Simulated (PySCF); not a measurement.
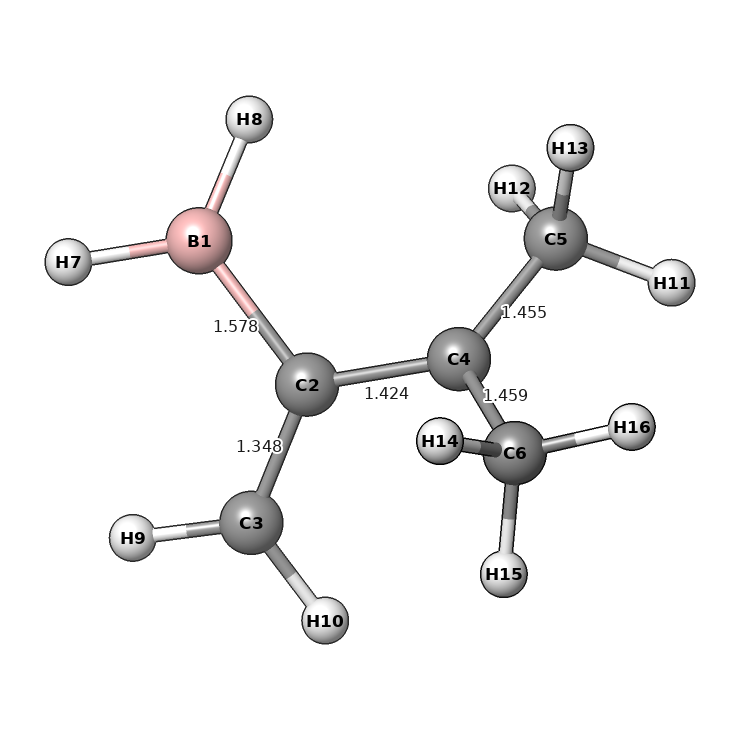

The numbers beside the sticks are distances in Å. Sticks don't show bond order. Charge +1, singlet. Computed geometry: GFN2-xTB optimisation. No frequency run is at hand to confirm it as a minimum.

Q: Which of the marked bonds are single, double, triple or aromatic?

A: B1–C2 single; C2–C3 double; C2–C4 single; C4–C5 single; C4–C6 single. This is one Lewis structure.

Q: Write the SMILES.

A: BC(=C)[C+](C)C

Time and hardware: the TDDFT B3LYP/def2-SVPD run behind this (16 atoms in its input) took 18 s on one thread of Arm Neoverse V2, with a peak memory of 0.8 GiB. The host was shared, so the time is rough.
